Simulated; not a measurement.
# C₃H₉OP: geometry relaxation

The run: geometry relaxation of C₃H₉OP. Method and program: r2SCAN0/6-31G*, RKS.

The geometry comes from this level: PBE0-D4/def2-TZVP. Figures and captions count atoms from 1; the log counts them from 0 in places.

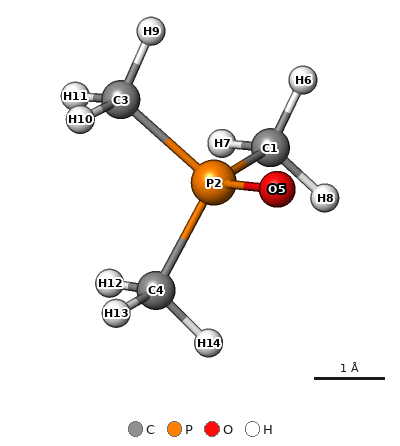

*The starting structure (ball-and-stick view, seen at a tilt; atoms are numbered from 1 in the order of the input).*

Bond lengths as drawn: C–H 1.09 Å, C–P 1.81 Å and O–P 1.48 Å.

**Input**
```yaml
crystal:
  periodic: [false, false, false]
  atoms:
    - symbol: C
      position_ang: [-1.560160, 0.537920, 0.164450]
    - symbol: P
      position_ang: [0.175730, 0.472190, -0.335040]
    - symbol: C
      position_ang: [1.094970, 0.292190, 1.210830]
    - symbol: C
      position_ang: [0.356760, -1.121410, -1.168590]
    - symbol: O
      position_ang: [0.605440, 1.626720, -1.154260]
    - symbol: H
      position_ang: [-1.726110, 1.450430, 0.739760]
    - symbol: H
      position_ang: [-1.846910, -0.326980, 0.765910]
    - symbol: H
      position_ang: [-2.182300, 0.578660, -0.731360]
    - symbol: H
      position_ang: [0.971390, 1.201840, 1.801140]
    - symbol: H
      position_ang: [2.154810, 0.175080, 0.978000]
    - symbol: H
      position_ang: [0.754660, -0.566620, 1.792780]
    - symbol: H
      position_ang: [0.032960, -1.952660, -0.539130]
    - symbol: H
      position_ang: [1.404970, -1.259100, -1.439700]
    - symbol: H
      position_ang: [-0.236200, -1.108280, -2.084780]
basis:
  gaussian:
    orbitals: "6-31G*"
relax:
  f_tol: 0.002
hamiltonian:
  xc: {name: r2SCAN0, parameters: {a: 0.2}}
```

Run on 1 thread of Arm Neoverse V1, 24 GiB of memory available, shared host.

Launch command:
```bash
dft run in.yaml --threads 1 --pin off --max-ram 3480MiB --events-out events.jsonl --progress --plain --runs-dir runs
```

**Log**
```
The last accepted step is kept in runs//last_step.txt (removed where the run ends without a failure and the disk answers)
Functional definition: r2SCAN0
  name "r2SCAN0"
  parameter a = 0.25
  parameter k0 = 0.174
  parameter k1 = 0.065
  parameter a1 = 4.9479
  exchange = (1 - a)*r2scan_x(k0 = k0, k1 = k1, a1 = a1) + a*exact_x
  correlation = r2scan_c
  with a = 0.2 from the input
1117 factors; integrals over basis functions are off by at most 4.0e-4 eV
mean field evaluation 1: about -14580.1749 eV, gradient 7.0e1 eV
mean field evaluation 2: about -14572.0939 eV, gradient 9.5e1 eV
mean field evaluation 4: about -14590.0008 eV, gradient 1.6e0 eV
mean field evaluation 8: about -14590.0278 eV, gradient 3.9e-2 eV
mean field evaluation 16: about -14590.0278 eV, gradient 4.7e-5 eV
mean field -14590.02782205 eV, -536.1736329841 hartree, gradient 4.7e-5 eV, S^2 0.000000; 0 other end points of the search recorded, 0 dependent functions left out
the calculation of the forces begins
reference -14590.02782800 eV, -536.1736332029 hartree; 25, 25 occupied and 72, 72 virtual orbitals, 1117 factors
relax step   1: F+E_penalty+E_count = -14590.02782205 eV  Δ(F+E_penalty+E_count) = +0.000e0 eV  max|allowed force component| = 6.572e-1 eV/Å  Δτ_max = 0.0000 Å  (25 SCF iters, accepted)
these checks for a lower state are left out or cut short: starts, cluster_reference, orbital_swaps, neighbouring_geometries, increment
1117 factors; integrals over basis functions are off by at most 4.0e-4 eV
mean field -14590.03691849 eV, -536.1739672724 hartree, gradient 9.8e-6 eV, S^2 0.000000; 0 other end points of the search recorded, 0 dependent functions left out
the calculation of the forces begins
reference -14590.03692446 eV, -536.1739674917 hartree; 25, 25 occupied and 72, 72 virtual orbitals, 1117 factors
relax step   2: F+E_penalty+E_count = -14590.03691849 eV  Δ(F+E_penalty+E_count) = -9.096e-3 eV  max|allowed force component| = 2.896e-1 eV/Å  Δτ_max = 0.0181 Å  (29 SCF iters, accepted)
these checks for a lower state are left out or cut short: starts, cluster_reference, orbital_swaps, neighbouring_geometries, increment
1117 factors; integrals over basis functions are off by at most 4.1e-4 eV
mean field -14590.03891690 eV, -536.1740407126 hartree, gradient 6.4e-6 eV, S^2 0.000000; 0 other end points of the search recorded, 0 dependent functions left out
the calculation of the forces begins
reference -14590.03892288 eV, -536.1740409323 hartree; 25, 25 occupied and 72, 72 virtual orbitals, 1117 factors
relax step   3: F+E_penalty+E_count = -14590.03891690 eV  Δ(F+E_penalty+E_count) = -1.998e-3 eV  max|allowed force component| = 1.984e-2 eV/Å  Δτ_max = 0.0109 Å  (24 SCF iters, accepted)
these checks for a lower state are left out or cut short: starts, cluster_reference, orbital_swaps, neighbouring_geometries, increment
1117 factors; integrals over basis functions are off by at most 4.1e-4 eV
mean field evaluation 32: about -14590.0390 eV, gradient 4.0e-5 eV
mean field -14590.03897124 eV, -536.1740427093 hartree, gradient 7.2e-5 eV, S^2 0.000000; 0 other end points of the search recorded, 0 dependent functions left out
the calculation of the forces begins
reference -14590.03897721 eV, -536.1740429290 hartree; 25, 25 occupied and 72, 72 virtual orbitals, 1117 factors
relax step   4: F+E_penalty+E_count = -14590.03897124 eV  Δ(F+E_penalty+E_count) = -5.433e-5 eV  max|allowed force component| = 8.638e-3 eV/Å  Δτ_max = 0.0027 Å  (19 SCF iters, accepted)
these checks for a lower state are left out or cut short: starts, cluster_reference, orbital_swaps, neighbouring_geometries, increment
1117 factors; integrals over basis functions are off by at most 4.1e-4 eV
mean field -14590.03897756 eV, -536.1740429417 hartree, gradient 2.8e-5 eV, S^2 0.000000; 0 other end points of the search recorded, 0 dependent functions left out
the calculation of the forces begins
reference -14590.03898354 eV, -536.1740431614 hartree; 25, 25 occupied and 72, 72 virtual orbitals, 1117 factors
relax step   5: F+E_penalty+E_count = -14590.03897756 eV  Δ(F+E_penalty+E_count) = -6.323e-6 eV  max|allowed force component| = 3.529e-3 eV/Å  Δτ_max = 0.0011 Å  (18 SCF iters, accepted)
these checks for a lower state are left out or cut short: starts, cluster_reference, orbital_swaps, neighbouring_geometries, increment
1117 factors; integrals over basis functions are off by at most 4.1e-4 eV
mean field -14590.03897805 eV, -536.1740429596 hartree, gradient 1.5e-5 eV, S^2 0.000000; 0 other end points of the search recorded, 0 dependent functions left out
the calculation of the forces begins
reference -14590.03898402 eV, -536.1740431793 hartree; 25, 25 occupied and 72, 72 virtual orbitals, 1117 factors
relax step   6: F+E_penalty+E_count = -14590.03897805 eV  Δ(F+E_penalty+E_count) = -4.873e-7 eV  max|allowed force component| = 4.923e-4 eV/Å  Δτ_max = 0.0003 Å  (18 SCF iters, accepted)
```

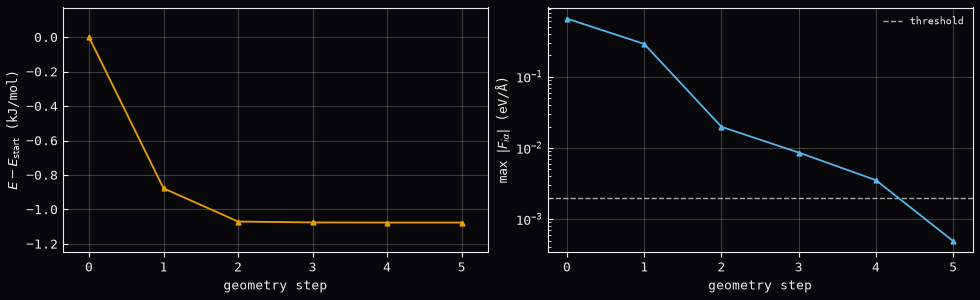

*Progress of the relaxation, step by step (the first geometry is step 0 here and step 1 in the log).*

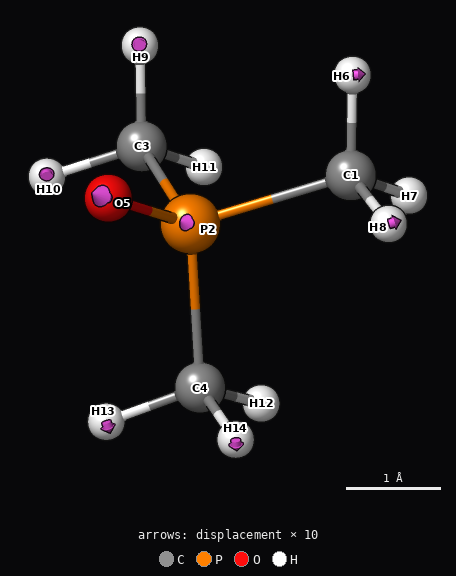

*The starting structure with the displacements as pink arrows, magnified 10 times (ball-and-stick view, seen at a tilt). The two geometries are laid on each other by the best rigid fit.*

Over 5 geometry steps the energy falls by 1.08 kJ/mol. Largest force component: 0.66 eV/Å at the start, 0.00049 eV/Å at the end. The atom that moves furthest after the best rigid fit is O5 (0.031 Å). Largest moves by element: O 0.031 Å, P 0.019 Å, H 0.015 Å, C 0.003 Å. Among the contacts that change: P2–O5 1.479 → 1.492 Å, C1–P2 1.808 → 1.818 Å. (Atoms are counted from 1 in the order of the input.)

```
1117 factors; integrals over basis functions are off by at most 4.1e-4 eV
mean field -14590.03897805 eV, -536.1740429596 hartree, gradient 1.5e-5 eV, S^2 0.000000; 1 other end points of the search recorded, 0 dependent functions left out
the calculation of the forces begins
reference -14590.03898402 eV, -536.1740431793 hartree; 25, 25 occupied and 72, 72 virtual orbitals, 1117 factors
Total energy: -14590.03898402 eV, -536.1740431793 hartree
Atom 0 at    -1.562542     0.539562     0.164307 Å, force     0.000492    -0.000064    -0.000124 eV/Å
Atom 1 at     0.181278     0.486969    -0.345547 Å, force     0.000017     0.000224    -0.000105 eV/Å
Atom 2 at     1.097131     0.293323     1.212446 Å, force    -0.000263    -0.000028    -0.000448 eV/Å
Atom 3 at     0.357534    -1.122691    -1.171112 Å, force    -0.000075     0.000425     0.000298 eV/Å
Atom 4 at     0.614663     1.651229    -1.171680 Å, force    -0.000087    -0.000324     0.000213 eV/Å
Atom 5 at    -1.740008     1.447429     0.743490 Å, force    -0.000126     0.000097     0.000040 eV/Å
Atom 6 at    -1.841529    -0.328240     0.765871 Å, force    -0.000047    -0.000007     0.000067 eV/Å
Atom 7 at    -2.195328     0.576426    -0.724170 Å, force    -0.000190    -0.000033    -0.000026 eV/Å
Atom 8 at     0.977396     1.196228     1.813777 Å, force     0.000017     0.000036     0.000166 eV/Å
Atom 9 at     2.159180     0.172542     0.991912 Å, force     0.000158     0.000027     0.000090 eV/Å
Atom 10 at     0.751656    -0.567915     1.788387 Å, force     0.000049    -0.000061     0.000041 eV/Å
Atom 11 at     0.031262    -1.948836    -0.535641 Å, force    -0.000036    -0.000070    -0.000017 eV/Å
Atom 12 at     1.403492    -1.273583    -1.443826 Å, force     0.000099    -0.000146    -0.000056 eV/Å
Atom 13 at    -0.234174    -1.122463    -2.088202 Å, force    -0.000009    -0.000076    -0.000140 eV/Å
Dipole moment:    -0.263625    -0.708221     0.502536 e Å
```

**Trajectory as extended XYZ (Å, eV, eV/Å), 6 frames, from step=1 to step=6**
```
14
Properties=species:S:1:pos:R:3:forces:R:3 step=1 energy=-14590.02782
C    -1.5602    0.5379    0.1645   -0.0996  -0.0484   0.0598
P     0.1757    0.4722   -0.3350   -0.1090  -0.2933   0.2078
C     1.0950    0.2922    1.2108    0.0232  -0.0598   0.1083
C     0.3568   -1.1214   -1.1686   -0.0107  -0.1254  -0.0016
O     0.6054    1.6267   -1.1543    0.2446   0.6572  -0.4663
H    -1.7261    1.4504    0.7398   -0.0394  -0.0122  -0.0015
H    -1.8469   -0.3270    0.7659   -0.0507   0.0076   0.0114
H    -2.1823    0.5787   -0.7314   -0.0304   0.0047   0.0275
H     0.9714    1.2018    1.8011    0.0271  -0.0186   0.0249
H     2.1548    0.1751    0.9780    0.0042   0.0018   0.0410
H     0.7547   -0.5666    1.7928    0.0301   0.0000   0.0431
H     0.0330   -1.9527   -0.5391    0.0075  -0.0428  -0.0294
H     1.4050   -1.2591   -1.4397   -0.0146  -0.0339  -0.0186
H    -0.2362   -1.1083   -2.0848    0.0176  -0.0367  -0.0063
14
Properties=species:S:1:pos:R:3:forces:R:3 step=2 energy=-14590.03692
C    -1.5609    0.5381    0.1646   -0.0781   0.0030   0.0225
P     0.1791    0.4811   -0.3414   -0.0714  -0.1916   0.1359
C     1.0955    0.2923    1.2114    0.0414  -0.0081   0.0695
C     0.3569   -1.1220   -1.1691    0.0082  -0.0717  -0.0374
O     0.6107    1.6408   -1.1643    0.1079   0.2896  -0.2056
H    -1.7341    1.4485    0.7410   -0.0121   0.0022   0.0039
H    -1.8493   -0.3263    0.7664    0.0062  -0.0035   0.0003
H    -2.1893    0.5784   -0.7268   -0.0128   0.0008   0.0019
H     0.9757    1.1986    1.8075    0.0062   0.0004   0.0113
H     2.1567    0.1743    0.9861    0.0081  -0.0009   0.0100
H     0.7563   -0.5665    1.7947   -0.0051  -0.0026  -0.0043
H     0.0333   -1.9545   -0.5408   -0.0021   0.0035   0.0058
H     1.4034   -1.2668   -1.4428    0.0029  -0.0109  -0.0064
H    -0.2342   -1.1161   -2.0865    0.0005  -0.0105  -0.0075
14
Properties=species:S:1:pos:R:3:forces:R:3 step=3 energy=-14590.03892
C    -1.5631    0.5396    0.1644   -0.0198   0.0033   0.0043
P     0.1806    0.4852   -0.3443    0.0014   0.0037  -0.0027
C     1.0974    0.2933    1.2129    0.0119   0.0003   0.0168
C     0.3576   -1.1231   -1.1714    0.0031  -0.0166  -0.0118
O     0.6139    1.6493   -1.1703    0.0047   0.0126  -0.0089
H    -1.7405    1.4481    0.7429    0.0065  -0.0025   0.0001
H    -1.8455   -0.3271    0.7660    0.0053  -0.0030   0.0003
H    -2.1956    0.5779   -0.7244    0.0062  -0.0032  -0.0007
H     0.9787    1.1971    1.8134   -0.0052  -0.0015  -0.0044
H     2.1596    0.1734    0.9921   -0.0045  -0.0020  -0.0050
H     0.7541   -0.5669    1.7915   -0.0043  -0.0022  -0.0036
H     0.0324   -1.9516   -0.5384   -0.0018   0.0029   0.0050
H     1.4036   -1.2731   -1.4452   -0.0012   0.0041   0.0055
H    -0.2335   -1.1223   -2.0890   -0.0022   0.0042   0.0051
14
Properties=species:S:1:pos:R:3:forces:R:3 step=4 energy=-14590.03897
C    -1.5626    0.5394    0.1644   -0.0055   0.0038  -0.0006
P     0.1811    0.4865   -0.3452    0.0024   0.0067  -0.0046
C     1.0971    0.2932    1.2126    0.0050   0.0028   0.0035
C     0.3575   -1.1229   -1.1710    0.0020  -0.0027  -0.0057
O     0.6145    1.6509   -1.1714   -0.0031  -0.0086   0.0061
H    -1.7398    1.4476    0.7434    0.0003  -0.0016  -0.0004
H    -1.8429   -0.3280    0.7659    0.0028  -0.0001  -0.0007
H    -2.1951    0.5769   -0.7244    0.0008  -0.0006   0.0014
H     0.9776    1.1966    1.8134   -0.0003  -0.0016  -0.0006
H     2.1592    0.1727    0.9917   -0.0016  -0.0003   0.0004
H     0.7523   -0.5676    1.7896   -0.0015   0.0002  -0.0025
H     0.0317   -1.9499   -0.5364   -0.0004   0.0025   0.0014
H     1.4035   -1.2731   -1.4441   -0.0015  -0.0001   0.0009
H    -0.2341   -1.1222   -2.0883    0.0005  -0.0002   0.0016
14
Properties=species:S:1:pos:R:3:forces:R:3 step=5 energy=-14590.03898
C    -1.5626    0.5395    0.1643    0.0008   0.0002  -0.0003
P     0.1812    0.4868   -0.3454    0.0013   0.0035  -0.0025
C     1.0972    0.2933    1.2125   -0.0003   0.0003  -0.0008
C     0.3575   -1.1228   -1.1711    0.0000   0.0009   0.0002
O     0.6146    1.6511   -1.1716   -0.0012  -0.0034   0.0024
H    -1.7400    1.4475    0.7435   -0.0002  -0.0003  -0.0001
H    -1.8418   -0.3282    0.7658    0.0000   0.0001   0.0000
H    -2.1953    0.5766   -0.7242   -0.0001  -0.0002   0.0004
H     0.9775    1.1964    1.8137    0.0001  -0.0004   0.0001
H     2.1592    0.1725    0.9919   -0.0002   0.0000   0.0003
H     0.7518   -0.5678    1.7887    0.0000   0.0000  -0.0001
H     0.0314   -1.9491   -0.5358    0.0000   0.0000   0.0000
H     1.4035   -1.2735   -1.4439   -0.0003  -0.0003   0.0001
H    -0.2342   -1.1224   -2.0882    0.0002  -0.0003   0.0002
14
Properties=species:S:1:pos:R:3:forces:R:3 step=6 energy=-14590.03898
C    -1.5625    0.5396    0.1643    0.0005  -0.0001  -0.0001
P     0.1813    0.4870   -0.3455    0.0000   0.0002  -0.0001
C     1.0971    0.2933    1.2124   -0.0003   0.0000  -0.0004
C     0.3575   -1.1227   -1.1711   -0.0001   0.0004   0.0003
O     0.6147    1.6512   -1.1717   -0.0001  -0.0003   0.0002
H    -1.7400    1.4474    0.7435   -0.0001   0.0001   0.0000
H    -1.8415   -0.3282    0.7659    0.0000   0.0000   0.0001
H    -2.1953    0.5764   -0.7242   -0.0002   0.0000   0.0000
H     0.9774    1.1962    1.8138    0.0000   0.0000   0.0002
H     2.1592    0.1725    0.9919    0.0002   0.0000   0.0001
H     0.7517   -0.5679    1.7884    0.0000  -0.0001   0.0000
H     0.0313   -1.9488   -0.5356    0.0000  -0.0001   0.0000
H     1.4035   -1.2736   -1.4438    0.0001  -0.0001  -0.0001
H    -0.2342   -1.1225   -2.0882    0.0000  -0.0001  -0.0001
```

**Key numbers**

- outcome: converged
- total energy: −536.174043 hartree
- basis functions: 97
- largest force: 0.001 eV/Å
- SCF solution under orbital rotations: stable
- dipole moment: 4.36 D
- wall time: 60 s
- peak memory: 0.24 GiB
